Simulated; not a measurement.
# ZrOs2: one candidate structure

Aim: relax ZrOs2 from this start, tetragonal zirconia type (P4_2/nmc, No. 137), and see where it ends.

Program: an electronic-structure code. Level of theory: DFT PBE, scalar-relativistic, plane waves, PAW. These are calculated values, not measurements.

1 further run of the same task is left out (for a known fault of the program).

## Step 1: Starting point

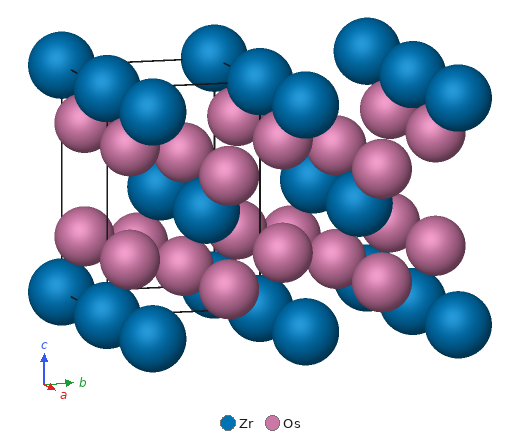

Start, viewed slightly off an axis; zirconium blue, osmium pink. 2×2×1 cells are drawn. Atoms on the faces are drawn again on the opposite ones.

Structure file:

```cif
data_structure
_symmetry_space_group_name_H-M 'P 1'
_symmetry_Int_Tables_number 1
_cell_length_a 4.1493
_cell_length_b 4.1493
_cell_length_c 5.9734
_cell_angle_alpha 90.000
_cell_angle_beta 90.000
_cell_angle_gamma 90.000
_cell_volume 102.84
loop_
_atom_site_label
_atom_site_type_symbol
_atom_site_fract_x
_atom_site_fract_y
_atom_site_fract_z
_atom_site_occupancy
Zr1 Zr 0.00000 0.00000 0.00000 1
Zr2 Zr 0.50000 0.50000 0.50000 1
Os1 Os 0.00000 0.50000 0.20300 1
Os2 Os 0.00000 0.50000 0.70300 1
Os3 Os 0.50000 0.00000 0.29700 1
Os4 Os 0.50000 0.00000 0.79700 1
```

## Step 2: A first look at the start

File input.yaml:

```yaml
crystal:
  lattice:
    - [4.1492969814, 0.0, 0.0]
    - [0.0, 4.1492969814, 0.0]
    - [0.0, 0.0, 5.973390749]
  atoms:
    - { symbol: Zr, position: [0.0, 0.0, 0.0] }
    - { symbol: Zr, position: [0.5, 0.5, 0.5] }
    - { symbol: Os, position: [0.0, 0.5, 0.203] }
    - { symbol: Os, position: [0.0, 0.5, 0.703] }
    - { symbol: Os, position: [0.5, 0.0, 0.297] }
    - { symbol: Os, position: [0.5, 0.0, 0.797] }
basis:
  ecutwfc: 420
kpoints:
  mp_grid: { grid: [4, 4, 4] }
hamiltonian:
  xc: pbe
scf:
  occupations: { method: gaussian, width: 0.1 }
  lower_state_search: "off"
output:
  forces: true
  stress: true
  eigenvalues: true
```

Launch:

```sh
dft run input.yaml --threads 1 --pin off --max-ram 2560MiB --backend cpu --events-out ev --progress --plain --runs-dir out
```

Log, shortened:

```text
[...]
SCF converged after 7 iterations
Free energy (F): -53897.035160 eV
[...]
E sigma→0 (E₀):  -53897.020056 eV
Entropy (-TS):   -0.030209 eV (-5.035 meV/atom)
Fermi energy:    19.333790 eV
[...]
--- Forces (eV/Å), atoms counted from 1 ---
  atom   1  Zr    -0.00000000     0.00000000     0.00000000
  atom   2  Zr    -0.00000000     0.00000000     0.00000000
  atom   3  Os     0.00000000     0.00000000     3.57918270
  atom   4  Os     0.00000000     0.00000000     3.57918270
  atom   5  Os     0.00000000     0.00000000    -3.57918270
  atom   6  Os     0.00000000     0.00000000    -3.57918270
[...]
--- Stress (GPa, compression-positive) ---
       33.963572       0.000000       0.000000
        0.000000      33.963572       0.000000
        0.000000       0.000000      26.937881
  P = ⅓ Tr σ = 31.6217 GPa (316.217 kbar)
--- Band table (eV; the first three rows and the last of 18) ---
[...]
```

Run time: 5.6 s. Hardware: 1 thread of Arm Neoverse V1, shared host; peak memory 0.39 GiB.

From the probe: pressure 31.6 GPa, largest force 3.58 eV/Å, gap on this mesh none (metal). Stress or forces are large, so a loose relaxation on a coarse mesh comes first.

## Step 3: Coarse relaxation

input.yaml, as its differences from that of step 2:

```diff
@@ -25 +25,6 @@
   eigenvalues: true
+relax:
+  adjacent_minimum: "off"
+  f_tol: 0.04
+  max_steps: 70
+  cell: { stress_tol: 0.4 }
```

Launch:

```sh
dft run input.yaml --threads 1 --pin off --max-ram 2560MiB --backend cpu --events-out ev --progress --plain --runs-dir out
```

Log:

```text
Warning: RAYON_NUM_THREADS=1 ignored (pool sized by the plan → 1); use --threads N
Engine: dft, aarch64-unknown-linux-gnu
Pseudopotentials: kind: paw
Pseudopotential: Zr, paw, valence charge 12, recommended cutoff 420 eV (normal), Zr.paw
Pseudopotential: Os, paw, valence charge 16, recommended cutoff 420 eV (normal), Os.paw
Functional definition: PBE
  parameter kappa = 0.804
  parameter beta = 0.06672455060314922
  exchange = pbe_x(kappa = kappa, mu = beta*pi^2/3)
  correlation = pbe_c(beta = beta)
Crystal: 6 atoms, lattice volume = 102.842 Å³
Basis set: ecut = 420 eV, 1979 PW (Γ), exchange–correlation on 60×60×80 points (8 copies of the dense FFT grid, shifted against one another)
Bands: 53, of which v1, the nominal top of the filled ones, is band 44 counted from 1 (43 counted from 0)
Symmetry: 16 space group operations
Space group: P42/nmc (ITA 137), of the structure as read, at distance tolerance 4.7e-5 Å
k-points: 18 of 64
Non-local potential: Zr, projectors of the file, l = 0: 3, l = 1: 2, l = 2: 2, l = 3: 2
Non-local potential: Os, projectors of the file, l = 0: 3, l = 1: 2, l = 2: 2, l = 3: 1
PAW form: soft (Blöchl's): semilocal exchange-correlation on the pseudo side does not see the compensation charge
PAW one-centre angular grid: Zr, 590 points (default); XC on 64 Gauss nodes
PAW one-centre angular grid: Os, 590 points (default); XC on 64 Gauss nodes
Initial density: superposition of atomic densities (neutral atoms: chi_scale 0, normalization atom), corrected by the library's trained network
Initial wavefunctions: pseudopotential atomic-orbital guess
Functional: x = pbe(κ = 0.804, μ = 0.2195149727645171), c = pbe(β = 0.06672455060314922)
SCF iter   1: F=—  HF=-53897.039437 eV  |F-HF|=—  |Δ(HF+E_count)|=         —  Δρ=8.27e-3  dr2=4.47e-2  ethr=1.77e-3  ⟨swp⟩=4.7  Hψ=3196  notcnv=0  defer=1
preconditioner: auto → Kerker (q_TF=auto, 2.658 Å⁻¹)  [metal: Δε(μ)=0.019 eV  Ē_g=10.217 eV  σ=0.100 eV  W_gap=0.10  n_scr=36 (ndim 8)  ℏωp=26.4 eV  f_vac=0.004  D(μ)=6.05/eV (n_scr^D=58)]
SCF iter   2: F=—  HF=-53897.038404 eV  |F-HF|=—  |Δ(HF+E_count)|=   1.03e-3  Δρ=4.51e-3  dr2=1.43e-2  ethr=5.08e-5  ⟨swp⟩=1.8  Hψ=1162  notcnv=0  defer=2
SCF iter   3: F=—  HF=-53897.035110 eV  |F-HF|=—  |Δ(HF+E_count)|=   3.29e-3  Δρ=6.62e-4  dr2=5.59e-4  ethr=1.62e-5  ⟨swp⟩=2.0  Hψ=1238  notcnv=0  defer=2
SCF iter   4: F=—  HF=-53897.035163 eV  |F-HF|=—  |Δ(HF+E_count)|=   5.28e-5  Δρ=2.13e-4  dr2=7.70e-5  ethr=6.35e-7  ⟨swp⟩=2.2  Hψ=1191  notcnv=0  defer=2
SCF iter   5: F=—  HF=-53897.035158 eV  |F-HF|=—  |Δ(HF+E_count)|=   5.25e-6  Δρ=8.06e-5  dr2=8.86e-6  ethr=8.74e-8  ⟨swp⟩=2.0  Hψ=1253  notcnv=0  defer=2
SCF iter   6: F=—  HF=-53897.035160 eV  |F-HF|=—  |Δ(HF+E_count)|=   2.33e-6  Δρ=1.89e-5  dr2=3.84e-7  ethr=1.01e-8  ⟨swp⟩=2.0  Hψ=1241  notcnv=0  defer=2
SCF iter   7: F=-53897.035160 eV  HF=-53897.035160 eV  |F-HF|=1.92e-9  |Δ(HF+E_count)|=   1.27e-7  Δρ=3.11e-6  dr2=7.55e-9  ethr=1.14e-10  ⟨swp⟩=8.8  Hψ=3645  notcnv=0
SCF 1 converged in 7 iterations: F = -53897.035160 eV  dr2 = 7.55e-9
relax step   1: F+E_penalty+E_count = -53897.03516029 eV  Δ(F+E_penalty+E_count) = +0.000e0 eV  max|allowed force component| = 3.579e0 eV/Å  Δτ_max = 0.0000 Å  P = +31.622 GPa  Ω = 102.842 Å³  (7 SCF iters, dr2 threshold 1.00e-7 eV, accepted)
[... from here on, the SCF cycles and remarks between the steps are left out ...]
relax step   2: F+E_penalty+E_count = -53900.00786752 eV  Δ(F+E_penalty+E_count) = -2.973e0 eV  max|allowed force component| = 8.942e-1 eV/Å  Δτ_max = 0.1960 Å  P = -0.433 GPa  Ω = 117.662 Å³  energy of the carried Pulay correction = -6.529e-3 eV  (7 SCF iters, dr2 threshold 6.00e-7 eV, accepted)
relax step   3: F+E_penalty+E_count = -53900.18177224 eV  Δ(F+E_penalty+E_count) = -1.739e-1 eV  max|allowed force component| = 3.714e-2 eV/Å  Δτ_max = 0.0881 Å  P = +0.511 GPa  Ω = 116.780 Å³  energy of the carried Pulay correction = -6.165e-3 eV  (6 SCF iters, dr2 threshold 6.00e-7 eV, accepted)
relax step   4: F+E_penalty+E_count = -53900.24568290 eV  Δ(F+E_penalty+E_count) = -6.391e-2 eV  max|allowed force component| = 2.420e-1 eV/Å  Δτ_max = 0.0159 Å  P = +0.134 GPa  Ω = 117.115 Å³  energy of the carried Pulay correction = -6.303e-3 eV  (6 SCF iters, dr2 threshold 6.00e-7 eV, accepted)
relax step   5: F+E_penalty+E_count = -53900.39857704 eV  Δ(F+E_penalty+E_count) = -1.529e-1 eV  max|allowed force component| = 3.417e-1 eV/Å  Δτ_max = 0.0058 Å  P = +0.155 GPa  Ω = 117.099 Å³  energy of the carried Pulay correction = -6.297e-3 eV  (6 SCF iters, dr2 threshold 6.00e-7 eV, accepted)
relax step   6: F+E_penalty+E_count = -53900.67484873 eV  Δ(F+E_penalty+E_count) = -2.763e-1 eV  max|allowed force component| = 1.214e-2 eV/Å  Δτ_max = 0.0242 Å  P = -0.076 GPa  Ω = 116.877 Å³  energy of the carried Pulay correction = -6.205e-3 eV  (6 SCF iters, dr2 threshold 6.00e-7 eV, accepted)
relax step   7: F+E_penalty+E_count = -53901.08024390 eV  Δ(F+E_penalty+E_count) = -4.054e-1 eV  max|allowed force component| = 3.227e-1 eV/Å  Δτ_max = 0.0191 Å  P = +0.311 GPa  Ω = 115.914 Å³  energy of the carried Pulay correction = -5.805e-3 eV  (6 SCF iters, dr2 threshold 6.00e-7 eV, accepted)
relax step   8: F+E_penalty+E_count = -53901.59566218 eV  Δ(F+E_penalty+E_count) = -5.154e-1 eV  max|allowed force component| = 2.945e-1 eV/Å  Δτ_max = 0.0008 Å  P = -0.343 GPa  Ω = 114.701 Å³  energy of the carried Pulay correction = -5.295e-3 eV  (6 SCF iters, dr2 threshold 6.00e-7 eV, accepted)
relax step   9: F+E_penalty+E_count = -53901.80740849 eV  Δ(F+E_penalty+E_count) = -2.117e-1 eV  max|allowed force component| = 9.278e-2 eV/Å  Δτ_max = 0.0267 Å  P = +0.465 GPa  Ω = 112.373 Å³  energy of the carried Pulay correction = -4.302e-3 eV  (6 SCF iters, dr2 threshold 6.00e-7 eV, accepted)
relax step  10: F+E_penalty+E_count = -53901.80964337 eV  Δ(F+E_penalty+E_count) = -2.235e-3 eV  max|allowed force component| = 1.070e-3 eV/Å  Δτ_max = 0.0075 Å  P = -0.232 GPa  Ω = 112.618 Å³  energy of the carried Pulay correction = -4.407e-3 eV  (6 SCF iters, dr2 threshold 6.00e-7 eV, accepted)
relax step  11: F+E_penalty+E_count = -53902.60313158 eV  Δ(F+E_penalty+E_count) = -7.935e-1 eV  max|allowed force component| = 1.071e-3 eV/Å  Δτ_max = 0.0000 Å  P = +7.533 GPa  Ω = 112.618 Å³  stress off target by 2.10e1 GPa  SCF on the basis re-selected at this cell (its energy is not comparable with the rows above)  (7 SCF iters)
relax step  12: F+E_penalty+E_count = -53903.09167213 eV  Δ(F+E_penalty+E_count) = -4.885e-1 eV  max|allowed force component| = 8.654e-4 eV/Å  Δτ_max = 0.0000 Å  P = +6.034 GPa  Ω = 113.312 Å³  energy of the carried Pulay correction = -1.173e-4 eV  (6 SCF iters, dr2 threshold 6.00e-7 eV, accepted)
relax step  13: F+E_penalty+E_count = -53903.42508748 eV  Δ(F+E_penalty+E_count) = -3.334e-1 eV  max|allowed force component| = 2.681e-2 eV/Å  Δτ_max = 0.0039 Å  P = +2.277 GPa  Ω = 115.324 Å³  energy of the carried Pulay correction = -7.943e-4 eV  (6 SCF iters, dr2 threshold 6.00e-7 eV, accepted)
relax step  14: F+E_penalty+E_count = -53903.59325561 eV  Δ(F+E_penalty+E_count) = -1.682e-1 eV  max|allowed force component| = 1.667e-2 eV/Å  Δτ_max = 0.0082 Å  P = +3.962 GPa  Ω = 114.666 Å³  energy of the carried Pulay correction = -3.815e-4 eV  (6 SCF iters, dr2 threshold 6.00e-7 eV, accepted)
relax step  15: F+E_penalty+E_count = -53903.62509074 eV  Δ(F+E_penalty+E_count) = -3.184e-2 eV  max|allowed force component| = 1.297e-2 eV/Å  Δτ_max = 0.0078 Å  P = -1.793 GPa  Ω = 118.040 Å³  energy of the carried Pulay correction = -1.857e-3 eV  (6 SCF iters, dr2 threshold 6.00e-7 eV, accepted)
relax step  16: F+E_penalty+E_count = -53903.63193592 eV  Δ(F+E_penalty+E_count) = -6.845e-3 eV  max|allowed force component| = 1.064e-3 eV/Å  Δτ_max = 0.0033 Å  P = +0.042 GPa  Ω = 116.946 Å³  energy of the carried Pulay correction = -1.325e-3 eV  (6 SCF iters, dr2 threshold 6.00e-7 eV, accepted)
relax step  17: F+E_penalty+E_count = -53903.64564928 eV  Δ(F+E_penalty+E_count) = -1.371e-2 eV  max|allowed force component| = 1.062e-3 eV/Å  Δτ_max = 0.0000 Å  P = +0.283 GPa  Ω = 116.946 Å³  stress off target by 6.76e-1 GPa  SCF on the basis re-selected at this cell (its energy is not comparable with the rows above)  (6 SCF iters)
relax step  18: F+E_penalty+E_count = -53903.64635002 eV  Δ(F+E_penalty+E_count) = -7.007e-4 eV  max|allowed force component| = 9.658e-7 eV/Å  Δτ_max = 0.0003 Å  P = +0.023 GPa  Ω = 117.133 Å³  energy of the carried Pulay correction = -4.324e-5 eV  (6 SCF iters, dr2 threshold 6.00e-7 eV, accepted)
relax step  19: F+E_penalty+E_count = -53903.64640109 eV  Δ(F+E_penalty+E_count) = -5.107e-5 eV  max|allowed force component| = 3.739e-7 eV/Å  Δτ_max = 0.0000 Å  P = +0.021 GPa  Ω = 117.133 Å³  stress off target by 8.62e-2 GPa  SCF on the basis re-selected at this cell (its energy is not comparable with the rows above)  (7 SCF iters)
basis re-selected at this cell: Δ(F+E_penalty+E_count) = -5.107e-5 eV, ΔP = -0.001 GPa vs the last step (what re-selecting the basis moved, of the pressure what is left beyond the Pulay correction that the steps carried, after the strain that the cell walked since its last selection, with what the two solves' SCF thresholds leave and, on support functions, any second-order correction that the steps lacked; it is no measure of the basis error at this ecutwfc). This SCF's stress stands 8.62e-2 GPa from its target on what of the cell is left free (relax.cell.stress_tol is 4.00e-1 GPa) and its largest allowed force component is 3.74e-7 eV/Å (relax.f_tol is 4.00e-2 eV/Å): within both
SCF converged after 7 iterations
Free energy (F): -53903.646401 eV
Harris-Foulkes:  -53903.646401 eV  (|F-HF|=3.64e-11)
Internal energy: -53903.588502 eV  (E = F + TS)
E sigma→0 (E₀):  -53903.617451 eV
Entropy (-TS):   -0.057899 eV (-9.650 meV/atom)
Fermi energy:    17.264919 eV
--- Per-component energies (eV) ---
  E_band       = -896.842046
  E_kinetic    = 2911.093537
  E_local      = -6836.589961  (includes V_loc(G=0)·N_el)
  E_nonlocal   = 155.018844
  E_hartree    = 2692.972768
  E_xc         = -1386.734651
  E_vxc        = -1513.340505  (∫ρ·V_xc dr)
  E_paw        = -41955.299158  (= ΣΔE_a)
  E_vpaw       = -998.969264  (= ΣTr[D̂ρ^β])
  E_aug_tail   = -0.000238  (compensation charges beyond the density's cutoff)
  E_ewald      = -9484.049642
  E_smearing   = -0.057899  (= −TS)
  E_closure    = -0.000000  (closes the sum)
  Σ components = -53903.646401   (vs F -53903.646401, Δ=0.00e0)
--- Forces (eV/Å), atoms counted from 1 ---
  atom   1  Zr     0.00000000     0.00000000     0.00000000
  atom   2  Zr     0.00000000     0.00000000    -0.00000000
  atom   3  Os     0.00000000     0.00000000    -0.00000037
  atom   4  Os     0.00000000     0.00000000    -0.00000037
  atom   5  Os     0.00000000     0.00000000     0.00000037
  atom   6  Os     0.00000000     0.00000000     0.00000037
  max |Σ_I F_I| component: 6.94e-18 eV/Å
--- Stress (GPa, compression-positive) ---
       -0.010873       0.000000       0.000000
        0.000000      -0.010873       0.000000
        0.000000       0.000000       0.086219
  P = ⅓ Tr σ = 0.0215 GPa (0.215 kbar)
--- Band table (eV; the first three rows and the last of 18) ---
  k-point 0: bands = ["-68.7463", "-68.7462", "-68.5994", "-68.5994", "-31.5562", "-31.5439", "-28.6750", "-28.6750", "-28.6746", "-28.6746", "-28.0457", "-28.0251", "-27.8194", "-27.8185", "-27.7787", "-27.7787", "-27.7786", "-27.7786", "-9.5607", "-9.5541", "-9.5541", "-9.5468", "-9.5468", "-9.5125", "8.9192", "9.7748", "10.7731", "11.2057", "11.6863", "11.7265", "12.5574", "13.3305", "13.3305", "13.9098", "14.1717", "14.1717", "14.3960", "14.8121", "16.6497", "17.0206", "17.0546", "17.0546", "18.0510", "18.0510", "18.2553", "19.0562", "19.1373", "19.5475", "19.5475", "19.8675", "19.8882", "20.2118", "20.4855"]
[... 3 lines left out ...]
--- Relaxed structure (16 steps of the walk, 16 accepted, 3 SCFs on fresh bases) ---
  F+E_penalty+E_count = -53903.64640109 eV   max|allowed force component| = 3.739e-7 eV/Å   (the final SCF, on the basis selected at the relaxed cell)
  cell:  # Å, volume = 117.1327 Å³
    - [3.6011916877470083, -1.4498083934450492e-33, 0.0]
    - [-1.2792427000985729e-33, 3.6011916877470087, 0.0]
    - [0.0, 0.0, 9.032035342806772]
  atoms:
    - { symbol: Zr, position: [5.516410635781631e-35, 1.4852455916114335e-35, -1.8634545724382685e-18] }
    - { symbol: Zr, position: [0.49999999999999994, 0.49999999999999994, 0.49999999999999994] }
    - { symbol: Os, position: [8.120500948235655e-34, 0.49999999999999994, 0.250000016169853] }
    - { symbol: Os, position: [-6.539462304225274e-34, 0.49999999999999994, 0.7500000161698531] }
    - { symbol: Os, position: [0.49999999999999994, 3.4207487481264355e-35, 0.24999998383014696] }
    - { symbol: Os, position: [0.49999999999999994, 3.883093764436811e-35, 0.7499999838301468] }
```

It took 2.2 min on 1 thread of Arm Neoverse V1, shared host; peak memory 0.42 GiB.

Relaxation path:

| step | E - E(step 1) (eV/cell) | largest force component (eV/Å) | pressure (GPa) | volume (Å³) |
| --- | --- | --- | --- | --- |
| 1 | 0.0000 | 3.5792 | 31.62 | 102.84 |
| 2 | -2.9727 | 0.8942 | -0.43 | 117.66 |
| 3 | -3.1466 | 0.0371 | 0.51 | 116.78 |
| 4 | -3.2105 | 0.2420 | 0.13 | 117.11 |
| 5 | -3.3634 | 0.3417 | 0.15 | 117.10 |
| 6 | -3.6397 | 0.0121 | -0.08 | 116.88 |
| 7 | -4.0451 | 0.3227 | 0.31 | 115.91 |
| 8 | -4.5605 | 0.2945 | -0.34 | 114.70 |
| 9 | -4.7722 | 0.0928 | 0.46 | 112.37 |
| 10 | -4.7745 | 0.0011 | -0.23 | 112.62 |
| 11 | -5.5680 | 0.0011 | 7.53 | 112.62 |
| 12 | -6.0565 | 0.0009 | 6.03 | 113.31 |
| 13 | -6.3899 | 0.0268 | 2.28 | 115.32 |
| 14 | -6.5581 | 0.0167 | 3.96 | 114.67 |
| 15 | -6.5899 | 0.0130 | -1.79 | 118.04 |
| 16 | -6.5968 | 0.0011 | 0.04 | 116.95 |
| 17 | -6.6105 | 0.0011 | 0.28 | 116.95 |
| 18 | -6.6112 | 0.0000 | 0.02 | 117.13 |
| 19 | -6.6112 | 0.0000 | 0.02 | 117.13 |

Step 1 is the start. Steps 11, 17, 19 each repeat the geometry before them on a plane-wave basis chosen anew, so the energy can jump there without any move.

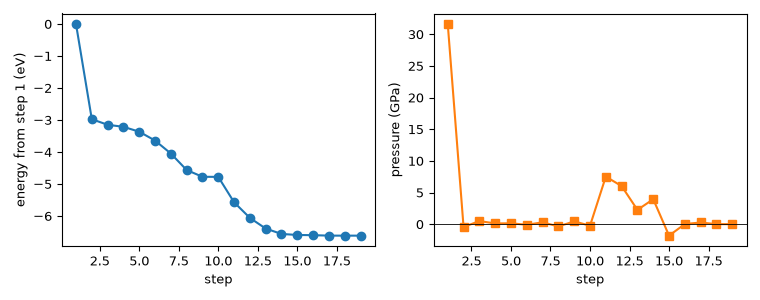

Energy and pressure along the relaxation.

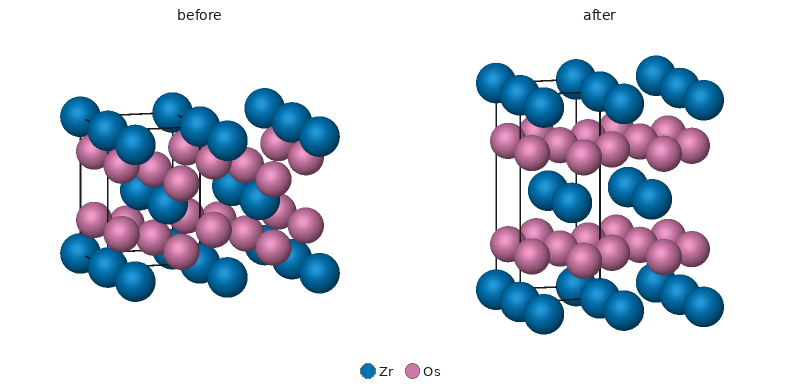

The structure before (left) and after (right) the relaxation, drawn at the same scale.

|  | before | after | change |
| --- | --- | --- | --- |
| a (Å) | 4.149 | 3.601 | -13.2 % |
| b (Å) | 4.149 | 3.601 | -13.2 % |
| c (Å) | 5.973 | 9.032 | +51.2 % |
| volume (Å³/atom) | 17.14 | 19.52 | +13.9 % |
| shortest distance (Å) | 2.403 | 2.546 | +6.0 % |
| space group (0.01 Å) | P4_2/nmc | I4/mmm | changed |

(Continued in part 2 of 3.)
